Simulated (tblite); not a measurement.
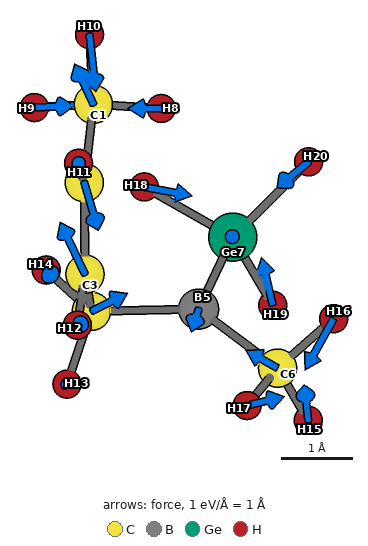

Starting geometry of C5H13BGe with the computed forces as blue arrows. The picture is a ball-and-stick view, seen from a free direction.

The calculation used GFN2-xTB geometry optimisation, gas phase (tblite 0.8.0). 

### Is this structure relaxed? If not, where do the atoms go?

It isn't relaxed: the largest force vector, on an H atom, is 1.01 eV/Å. The final displacements have little in common with the starting forces (cosine between the two patterns 0.16). An H atom moves most after the best rigid fit: 1.07 Å. By element the largest moves are H 1.07 Å, C 0.58 Å, Ge 0.52 Å, B 0.23 Å. Among the contacts that change: Ge–H 1.556 → 1.500 Å, B–C 1.607 → 1.573 Å, C–H 1.122 → 1.089 Å, C–C 1.510 → 1.491 Å. Among the angles between lasting bonds that change: C–C–B 110.5° → 99.2°, B–Ge–H 109.5° → 117.7°, H–Ge–H 109.8° → 102.7°. Among other motions, groups turn about C–C by about 45°, B–C by about 30°, B–Ge by about 30°. After 253 geometry steps the energy has fallen by 32.4 kJ/mol. The run took 3.1 s on 1 thread of Intel(R) Xeon(R) Processor @ 2.70GHz, with other jobs on the host.
